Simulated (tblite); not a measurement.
CH$_{3}$Cl$_{3}$Si: geometry relaxation

CH$_{3}$Cl$_{3}$Si (methyltrichlorosilane), SMILES C[Si](Cl)(Cl)Cl, computed with GFN2-xTB geometry optimisation, gas phase (tblite 0.8.0).

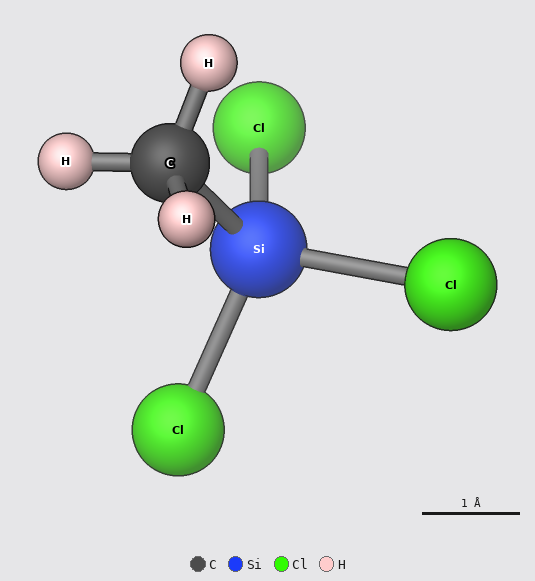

*The structure as given in the input (ball-and-stick view, seen at a tilt).*

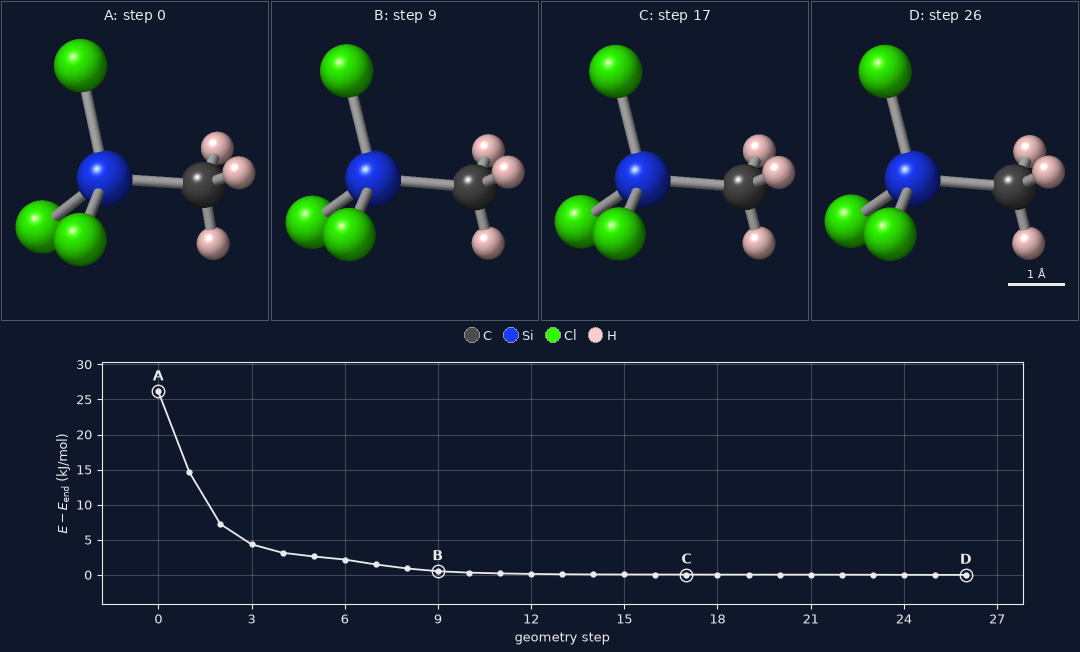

*Frames of the relaxation (ball-and-stick view, seen at an oblique angle) above the curves, on which the letters mark them (steps are counted from 0).*

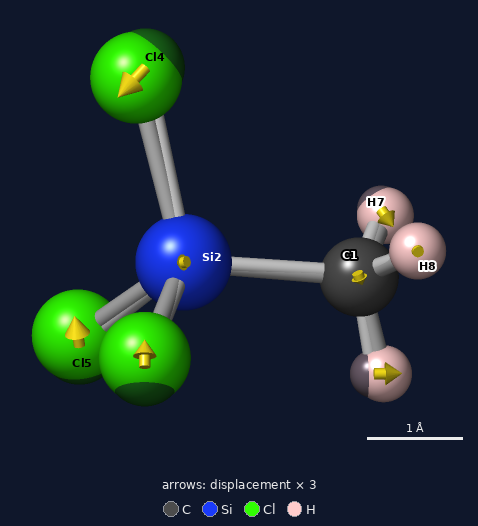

*Start (faint) and end (solid) with the displacements as yellow arrows, magnified 3 times (ball-and-stick view, seen at an oblique angle). The two geometries are laid on each other by the best rigid fit.*

After 26 geometry steps the energy has fallen by 26.1 kJ/mol. The largest force component goes from 1.8 to 0.007 eV/Å. Cl4 moves most after the best rigid fit: 0.15 Å. By element the largest moves are Cl 0.15 Å, H 0.10 Å, C 0.05 Å, Si 0.05 Å. Among the contacts that change: Si2–Cl5 2.142 → 2.023 Å, Si2–Cl4 2.098 → 2.023 Å, Si2–Cl3 2.084 → 2.023 Å, C1–Si2 1.848 → 1.900 Å. Among the angles that change: Si2–C1–H6 105.9° → 111.2°, Cl3–Si2–Cl4 113.8° → 108.9°, C1–Si2–Cl4 106.5° → 110.2°. (Atoms are counted from 1 in the order of the input.)

These pictures come from the run below.

The input:
```
{"job": {"kind": "relax", "xc": "GFN2-xTB", "basis": "xTB"}, "charge": 0, "multiplicity": 1}
C     -1.024300    -0.152100     0.004700
Si     0.796000     0.156900    -0.069100
Cl     1.708400    -1.060400    -1.493700
Cl     1.038600     2.208900    -0.430300
Cl     1.653400    -0.394200     1.814800
H     -1.141700    -1.191900     0.391100
H     -1.522800     0.562700     0.715500
H     -1.489500    -0.111100    -0.982200
```

The first line tells a small driver script what to run in tblite; the rest is the geometry in Å.

Launch command:
```bash
OMP_NUM_THREADS=1 python <driver script> task.json out
```

Output:
```
step      E/eV     max force
  0    -521.43285    1.883
  1    -521.55215    1.034
  2    -521.62872    0.879
  3    -521.65855    0.654
  4    -521.67104    0.407
  5    -521.67651    0.276
  6    -521.68103    0.418
  7    -521.68827    0.418
  8    -521.69422    0.347
  9    -521.69828    0.219
 10    -521.70036    0.129
 11    -521.70151    0.119
 12    -521.70227    0.081
 13    -521.70281    0.064
 14    -521.70304    0.038
 15    -521.70312    0.029
 16    -521.70317    0.029
 17    -521.70324    0.029
 18    -521.70330    0.024
 19    -521.70334    0.015
 20    -521.70337    0.014
 21    -521.70339    0.018
 22    -521.70344    0.025
 23    -521.70352    0.038
 24    -521.70361    0.040
 25    -521.70367    0.025
 26    -521.70369    0.009
```

Trajectory as extended XYZ (Å, eV, eV/Å), 27 frames, from step=0 to step=26:
```
8
Properties=species:S:1:pos:R:3:forces:R:3 step=0 energy=-521.43285
C    -1.0243   -0.1521    0.0047   -1.0890  -0.5430   0.8160
Si    0.7960    0.1569   -0.0691    1.8220   0.3870   0.2740
Cl    1.7084   -1.0604   -1.4937   -0.3430   0.6440   0.5940
Cl    1.0386    2.2089   -0.4303    0.1000  -0.9970   0.1440
Cl    1.6534   -0.3942    1.8148   -0.4340   0.4140  -1.1190
H    -1.1417   -1.1919    0.3911   -0.3230   0.7980  -0.2170
H    -1.5228    0.5627    0.7155    0.3200  -0.8160  -0.8260
H    -1.4895   -0.1111   -0.9822   -0.0530   0.1140   0.3340
8
Properties=species:S:1:pos:R:3:forces:R:3 step=1 energy=-521.55215
C    -1.0398   -0.1598    0.0164    0.1870  -0.1510   0.0680
Si    0.8220    0.1624   -0.0651    0.6610   0.1640   0.3010
Cl    1.7035   -1.0511   -1.4852   -0.2340   0.5320   0.4530
Cl    1.0401    2.1947   -0.4283    0.1430  -0.7920   0.1100
Cl    1.6472   -0.3883    1.7988   -0.3090   0.3660  -0.9160
H    -1.1463   -1.1805    0.3880   -0.4000   0.2080   0.0200
H    -1.5183    0.5510    0.7037    0.0070  -0.4160  -0.3700
H    -1.4902   -0.1095   -0.9774   -0.0570   0.0890   0.3340
8
Properties=species:S:1:pos:R:3:forces:R:3 step=2 energy=-521.62872
C    -1.0403   -0.1664    0.0221    0.7950   0.0770  -0.3680
Si    0.8480    0.1685   -0.0560   -0.2190  -0.0320   0.1970
Cl    1.6958   -1.0343   -1.4707   -0.0730   0.3380   0.2150
Cl    1.0442    2.1693   -0.4247    0.1940  -0.4120   0.0470
Cl    1.6371   -0.3769    1.7697   -0.0980   0.2530  -0.4860
H    -1.1582   -1.1712    0.3875   -0.3700  -0.2640   0.1740
H    -1.5165    0.5363    0.6901   -0.1960  -0.0220   0.0350
H    -1.4919   -0.1067   -0.9672   -0.0340   0.0620   0.1860
8
Properties=species:S:1:pos:R:3:forces:R:3 step=3 energy=-521.65855
C    -1.0294   -0.1689    0.0199    0.6180   0.0490  -0.2090
Si    0.8583    0.1712   -0.0485   -0.5310  -0.1080   0.0280
Cl    1.6908   -1.0203   -1.4600    0.0380   0.1840   0.0310
Cl    1.0497    2.1502   -0.4222    0.2190  -0.1050  -0.0060
Cl    1.6306   -0.3670    1.7476    0.0730   0.1410  -0.0880
H    -1.1701   -1.1706    0.3899   -0.2670  -0.2520   0.1330
H    -1.5186    0.5285    0.6836   -0.1450   0.0460   0.0890
H    -1.4933   -0.1042   -0.9594   -0.0040   0.0450   0.0220
8
Properties=species:S:1:pos:R:3:forces:R:3 step=4 energy=-521.67104
C    -1.0176   -0.1700    0.0174    0.1120  -0.0470  -0.0120
Si    0.8548    0.1706   -0.0456   -0.3940  -0.0890  -0.0500
Cl    1.6896   -1.0118   -1.4555    0.0760   0.1150  -0.0480
Cl    1.0555    2.1413   -0.4214    0.2130   0.0150  -0.0270
Cl    1.6296   -0.3609    1.7381    0.1330   0.0900   0.0810
H    -1.1789   -1.1734    0.3925   -0.1670  -0.0950   0.0480
H    -1.5211    0.5255    0.6818   -0.0240  -0.0190   0.0140
H    -1.4938   -0.1025   -0.9563    0.0510   0.0300  -0.0050
8
Properties=species:S:1:pos:R:3:forces:R:3 step=5 energy=-521.67651
C    -1.0123   -0.1715    0.0167   -0.2400  -0.1100   0.0810
Si    0.8466    0.1688   -0.0456   -0.1270  -0.0420  -0.0380
Cl    1.6907   -1.0067   -1.4549    0.0720   0.0960  -0.0610
Cl    1.0616    2.1385   -0.4217    0.1920   0.0160  -0.0270
Cl    1.6318   -0.3571    1.7364    0.1190   0.0850   0.0790
H    -1.1851   -1.1759    0.3942   -0.1150  -0.0070   0.0000
H    -1.5222    0.5239    0.6812    0.0310  -0.0560  -0.0260
H    -1.4929   -0.1013   -0.9554    0.0670   0.0180  -0.0080
8
Properties=species:S:1:pos:R:3:forces:R:3 step=6 energy=-521.68103
C    -1.0123   -0.1746    0.0172   -0.3830  -0.1240   0.1130
Si    0.8383    0.1667   -0.0460    0.0830  -0.0050  -0.0080
Cl    1.6927   -1.0007   -1.4553    0.0630   0.0810  -0.0680
Cl    1.0699    2.1362   -0.4223    0.1630   0.0000  -0.0230
Cl    1.6354   -0.3524    1.7359    0.0930   0.0840   0.0560
H    -1.1922   -1.1782    0.3956   -0.0920   0.0090  -0.0190
H    -1.5227    0.5217    0.6804    0.0280  -0.0470  -0.0150
H    -1.4911   -0.1000   -0.9546    0.0450   0.0030  -0.0360
8
Properties=species:S:1:pos:R:3:forces:R:3 step=7 energy=-521.68827
C    -1.0182   -0.1822    0.0195   -0.3940  -0.0920   0.1040
Si    0.8259    0.1630   -0.0461    0.3100   0.0370   0.0460
Cl    1.6973   -0.9880   -1.4571    0.0460   0.0470  -0.0790
Cl    1.0881    2.1312   -0.4238    0.1060  -0.0250  -0.0160
Cl    1.6434   -0.3418    1.7351    0.0500   0.0750   0.0230
H    -1.2073   -1.1829    0.3981   -0.0720  -0.0180  -0.0310
H    -1.5237    0.5172    0.6792   -0.0270   0.0020   0.0400
H    -1.4873   -0.0977   -0.9540   -0.0190  -0.0270  -0.0870
8
Properties=species:S:1:pos:R:3:forces:R:3 step=8 energy=-521.69422
C    -1.0281   -0.1905    0.0227   -0.2130  -0.0150   0.0450
Si    0.8183    0.1600   -0.0452    0.3350   0.0410   0.0810
Cl    1.7025   -0.9749   -1.4601    0.0320   0.0130  -0.0870
Cl    1.1073    2.1257   -0.4254    0.0540  -0.0340  -0.0110
Cl    1.6518   -0.3303    1.7345    0.0220   0.0580   0.0140
H    -1.2235   -1.1885    0.4003   -0.0650  -0.0520  -0.0350
H    -1.5259    0.5134    0.6792   -0.0900   0.0450   0.0890
H    -1.4844   -0.0961   -0.9550   -0.0750  -0.0550  -0.0960
8
Properties=species:S:1:pos:R:3:forces:R:3 step=9 energy=-521.69828
C    -1.0376   -0.1965    0.0254    0.0030   0.0570  -0.0120
Si    0.8172    0.1581   -0.0431    0.2040   0.0130   0.0790
Cl    1.7071   -0.9648   -1.4641    0.0200  -0.0080  -0.0820
Cl    1.1229    2.1211   -0.4269    0.0200  -0.0270  -0.0090
Cl    1.6588   -0.3206    1.7345    0.0160   0.0370   0.0290
H    -1.2370   -1.1939    0.4014   -0.0530  -0.0460  -0.0430
H    -1.5295    0.5114    0.6810   -0.1160   0.0440   0.0890
H    -1.4837   -0.0959   -0.9573   -0.0930  -0.0700  -0.0520
8
Properties=species:S:1:pos:R:3:forces:R:3 step=10 energy=-521.70036
C    -1.0423   -0.1983    0.0266    0.1020   0.0750  -0.0260
Si    0.8202    0.1574   -0.0408    0.0600  -0.0160   0.0490
Cl    1.7097   -0.9604   -1.4677    0.0100  -0.0100  -0.0630
Cl    1.1306    2.1186   -0.4278    0.0090  -0.0180  -0.0070
Cl    1.6625   -0.3154    1.7355    0.0220   0.0220   0.0470
H    -1.2443   -1.1972    0.4009   -0.0320   0.0010  -0.0530
H    -1.5333    0.5112    0.6835   -0.0960   0.0090   0.0480
H    -1.4850   -0.0972   -0.9593   -0.0750  -0.0640   0.0050
8
Properties=species:S:1:pos:R:3:forces:R:3 step=11 energy=-521.70151
C    -1.0433   -0.1975    0.0269    0.1020   0.0580  -0.0170
Si    0.8238    0.1569   -0.0387   -0.0290  -0.0310   0.0150
Cl    1.7111   -0.9589   -1.4709    0.0000  -0.0010  -0.0390
Cl    1.1340    2.1174   -0.4284    0.0090  -0.0130  -0.0060
Cl    1.6646   -0.3128    1.7372    0.0270   0.0140   0.0550
H    -1.2478   -1.1983    0.3994   -0.0080   0.0460  -0.0560
H    -1.5369    0.5113    0.6856   -0.0570  -0.0270   0.0010
H    -1.4873   -0.0993   -0.9603   -0.0440  -0.0450   0.0470
8
Properties=species:S:1:pos:R:3:forces:R:3 step=12 energy=-521.70227
C    -1.0425   -0.1959    0.0269    0.0520   0.0300  -0.0040
Si    0.8262    0.1561   -0.0371   -0.0580  -0.0320  -0.0080
Cl    1.7119   -0.9582   -1.4736   -0.0100   0.0080  -0.0150
Cl    1.1360    2.1164   -0.4289    0.0100  -0.0140  -0.0040
Cl    1.6664   -0.3110    1.7395    0.0260   0.0100   0.0490
H    -1.2500   -1.1979    0.3972    0.0150   0.0630  -0.0480
H    -1.5402    0.5109    0.6870   -0.0210  -0.0440  -0.0290
H    -1.4897   -0.1015   -0.9601   -0.0150  -0.0200   0.0590
8
Properties=species:S:1:pos:R:3:forces:R:3 step=13 energy=-521.70281
C    -1.0413   -0.1944    0.0269   -0.0060   0.0030   0.0050
Si    0.8271    0.1549   -0.0360   -0.0420  -0.0210  -0.0150
Cl    1.7124   -0.9572   -1.4760   -0.0170   0.0120   0.0020
Cl    1.1381    2.1152   -0.4293    0.0090  -0.0160  -0.0010
Cl    1.6682   -0.3092    1.7418    0.0180   0.0080   0.0310
H    -1.2515   -1.1966    0.3947    0.0310   0.0480  -0.0280
H    -1.5432    0.5097    0.6874    0.0030  -0.0380  -0.0360
H    -1.4917   -0.1035   -0.9588    0.0040   0.0040   0.0420
8
Properties=species:S:1:pos:R:3:forces:R:3 step=14 energy=-521.70304
C    -1.0407   -0.1937    0.0270   -0.0270  -0.0070   0.0040
Si    0.8266    0.1539   -0.0356   -0.0110  -0.0090  -0.0060
Cl    1.7123   -0.9562   -1.4770   -0.0200   0.0090   0.0070
Cl    1.1395    2.1140   -0.4295    0.0070  -0.0160   0.0000
Cl    1.6695   -0.3080    1.7433    0.0080   0.0090   0.0140
H    -1.2520   -1.1953    0.3931    0.0330   0.0150  -0.0100
H    -1.5446    0.5083    0.6870    0.0040  -0.0170  -0.0210
H    -1.4925   -0.1043   -0.9574    0.0040   0.0160   0.0120
8
Properties=species:S:1:pos:R:3:forces:R:3 step=15 energy=-521.70312
C    -1.0408   -0.1937    0.0270   -0.0180  -0.0050  -0.0010
Si    0.8260    0.1534   -0.0356    0.0040  -0.0020   0.0040
Cl    1.7119   -0.9555   -1.4771   -0.0180   0.0040   0.0040
Cl    1.1403    2.1133   -0.4296    0.0050  -0.0140   0.0000
Cl    1.6701   -0.3073    1.7439    0.0030   0.0090   0.0060
H    -1.2518   -1.1947    0.3925    0.0280  -0.0080  -0.0010
H    -1.5450    0.5076    0.6865   -0.0030  -0.0010  -0.0040
H    -1.4927   -0.1042   -0.9568   -0.0010   0.0170  -0.0070
8
Properties=species:S:1:pos:R:3:forces:R:3 step=16 energy=-521.70317
C    -1.0411   -0.1938    0.0270   -0.0030  -0.0010  -0.0050
Si    0.8256    0.1531   -0.0355    0.0070   0.0010   0.0110
Cl    1.7114   -0.9551   -1.4771   -0.0150  -0.0010   0.0000
Cl    1.1408    2.1126   -0.4297    0.0050  -0.0100  -0.0010
Cl    1.6705   -0.3068    1.7443    0.0000   0.0090   0.0010
H    -1.2511   -1.1947    0.3922    0.0210  -0.0200   0.0020
H    -1.5452    0.5072    0.6861   -0.0090   0.0060   0.0060
H    -1.4927   -0.1038   -0.9566   -0.0050   0.0150  -0.0150
8
Properties=species:S:1:pos:R:3:forces:R:3 step=17 energy=-521.70324
C    -1.0416   -0.1938    0.0268    0.0140   0.0040  -0.0080
Si    0.8253    0.1527   -0.0352    0.0050   0.0050   0.0170
Cl    1.7103   -0.9546   -1.4771   -0.0120  -0.0070  -0.0040
Cl    1.1416    2.1116   -0.4297    0.0050  -0.0020  -0.0010
Cl    1.6710   -0.3059    1.7450   -0.0030   0.0080  -0.0030
H    -1.2496   -1.1949    0.3918    0.0100  -0.0270   0.0030
H    -1.5458    0.5068    0.6858   -0.0130   0.0100   0.0150
H    -1.4930   -0.1029   -0.9566   -0.0060   0.0100  -0.0190
8
Properties=species:S:1:pos:R:3:forces:R:3 step=18 energy=-521.70330
C    -1.0420   -0.1937    0.0266    0.0220   0.0050  -0.0070
Si    0.8252    0.1523   -0.0345    0.0000   0.0080   0.0170
Cl    1.7089   -0.9544   -1.4773   -0.0080  -0.0120  -0.0050
Cl    1.1423    2.1105   -0.4298    0.0060   0.0070  -0.0020
Cl    1.6714   -0.3049    1.7459   -0.0050   0.0060  -0.0060
H    -1.2477   -1.1955    0.3912   -0.0010  -0.0220   0.0000
H    -1.5467    0.5064    0.6857   -0.0110   0.0050   0.0170
H    -1.4934   -0.1019   -0.9569   -0.0020   0.0030  -0.0140
8
Properties=species:S:1:pos:R:3:forces:R:3 step=19 energy=-521.70334
C    -1.0421   -0.1935    0.0263    0.0150   0.0020  -0.0020
Si    0.8253    0.1522   -0.0337   -0.0030   0.0090   0.0090
Cl    1.7077   -0.9545   -1.4775   -0.0080  -0.0120  -0.0030
Cl    1.1429    2.1099   -0.4300    0.0070   0.0120  -0.0020
Cl    1.6717   -0.3042    1.7465   -0.0050   0.0040  -0.0040
H    -1.2462   -1.1961    0.3907   -0.0060  -0.0090  -0.0050
H    -1.5475    0.5063    0.6859   -0.0050  -0.0050   0.0110
H    -1.4938   -0.1012   -0.9573    0.0040   0.0000  -0.0040
8
Properties=species:S:1:pos:R:3:forces:R:3 step=20 energy=-521.70337
C    -1.0419   -0.1934    0.0262    0.0040  -0.0010   0.0020
Si    0.8254    0.1524   -0.0332   -0.0030   0.0080   0.0000
Cl    1.7070   -0.9549   -1.4777   -0.0090  -0.0100   0.0010
Cl    1.1433    2.1099   -0.4301    0.0070   0.0120  -0.0020
Cl    1.6717   -0.3038    1.7467   -0.0030   0.0030  -0.0010
H    -1.2455   -1.1966    0.3904   -0.0060   0.0010  -0.0090
H    -1.5480    0.5061    0.6862    0.0010  -0.0120   0.0050
H    -1.4939   -0.1009   -0.9576    0.0090  -0.0010   0.0040
8
Properties=species:S:1:pos:R:3:forces:R:3 step=21 energy=-521.70339
C    -1.0416   -0.1933    0.0261   -0.0080  -0.0040   0.0060
Si    0.8255    0.1527   -0.0326    0.0000   0.0080  -0.0100
Cl    1.7060   -0.9554   -1.4778   -0.0110  -0.0060   0.0060
Cl    1.1438    2.1101   -0.4302    0.0070   0.0100  -0.0020
Cl    1.6716   -0.3033    1.7469   -0.0010   0.0020   0.0020
H    -1.2450   -1.1970    0.3898   -0.0050   0.0090  -0.0120
H    -1.5484    0.5056    0.6866    0.0050  -0.0170  -0.0010
H    -1.4938   -0.1006   -0.9578    0.0120  -0.0010   0.0090
8
Properties=species:S:1:pos:R:3:forces:R:3 step=22 energy=-521.70344
C    -1.0413   -0.1933    0.0260   -0.0210  -0.0070   0.0110
Si    0.8254    0.1535   -0.0318    0.0050   0.0060  -0.0230
Cl    1.7041   -0.9564   -1.4779   -0.0120   0.0000   0.0130
Cl    1.1450    2.1106   -0.4305    0.0060   0.0060  -0.0010
Cl    1.6715   -0.3023    1.7472    0.0020   0.0010   0.0070
H    -1.2442   -1.1978    0.3886   -0.0020   0.0170  -0.0140
H    -1.5491    0.5044    0.6873    0.0090  -0.0210  -0.0060
H    -1.4933   -0.1000   -0.9580    0.0140  -0.0010   0.0140
8
Properties=species:S:1:pos:R:3:forces:R:3 step=23 energy=-521.70352
C    -1.0408   -0.1934    0.0261   -0.0320  -0.0090   0.0130
Si    0.8253    0.1550   -0.0308    0.0110   0.0030  -0.0360
Cl    1.7003   -0.9581   -1.4777   -0.0120   0.0070   0.0200
Cl    1.1475    2.1116   -0.4310    0.0030   0.0000   0.0000
Cl    1.6713   -0.3003    1.7478    0.0050   0.0000   0.0110
H    -1.2430   -1.1990    0.3862    0.0000   0.0200  -0.0150
H    -1.5504    0.5020    0.6887    0.0120  -0.0210  -0.0090
H    -1.4921   -0.0989   -0.9583    0.0130   0.0010   0.0150
8
Properties=species:S:1:pos:R:3:forces:R:3 step=24 energy=-521.70361
C    -1.0405   -0.1936    0.0262   -0.0290  -0.0070   0.0110
Si    0.8251    0.1569   -0.0299    0.0130   0.0000  -0.0380
Cl    1.6951   -0.9601   -1.4772   -0.0080   0.0100   0.0220
Cl    1.1510    2.1128   -0.4318    0.0000  -0.0060   0.0000
Cl    1.6712   -0.2976    1.7487    0.0060  -0.0010   0.0110
H    -1.2414   -1.2006    0.3829    0.0020   0.0150  -0.0120
H    -1.5519    0.4984    0.6903    0.0090  -0.0140  -0.0060
H    -1.4905   -0.0973   -0.9584    0.0070   0.0030   0.0110
8
Properties=species:S:1:pos:R:3:forces:R:3 step=25 energy=-521.70367
C    -1.0405   -0.1939    0.0264   -0.0130  -0.0020   0.0040
Si    0.8250    0.1582   -0.0298    0.0090  -0.0020  -0.0230
Cl    1.6914   -0.9613   -1.4764    0.0000   0.0060   0.0150
Cl    1.1535    2.1134   -0.4323   -0.0020  -0.0060   0.0000
Cl    1.6712   -0.2956    1.7495    0.0040   0.0000   0.0060
H    -1.2404   -1.2016    0.3804    0.0010   0.0030  -0.0080
H    -1.5529    0.4957    0.6915    0.0030  -0.0040   0.0020
H    -1.4892   -0.0961   -0.9583   -0.0020   0.0050   0.0040
8
Properties=species:S:1:pos:R:3:forces:R:3 step=26 energy=-521.70369
C    -1.0406   -0.1940    0.0265    0.0000   0.0010  -0.0010
Si    0.8251    0.1584   -0.0303    0.0020  -0.0020  -0.0070
Cl    1.6905   -0.9614   -1.4760    0.0050   0.0000   0.0070
Cl    1.1541    2.1133   -0.4324   -0.0020  -0.0030  -0.0010
Cl    1.6714   -0.2951    1.7498    0.0020   0.0020   0.0000
H    -1.2402   -1.2018    0.3797    0.0000  -0.0030  -0.0050
H    -1.5531    0.4950    0.6917    0.0000   0.0010   0.0070
H    -1.4890   -0.0957   -0.9582   -0.0050   0.0050   0.0000
```

Results in brief:

```tsv
quantity	value
outcome	converged
total energy	−521.7037 eV
hardware	1 CPU thread, shared host
peak memory	0.19 GiB
```

Cost: the GFN2-xTB geometry optimisation behind this (8 atoms in its input) took 0.14 s on one thread of Arm Neoverse V2. The machine was shared with other jobs, which can slow a run.
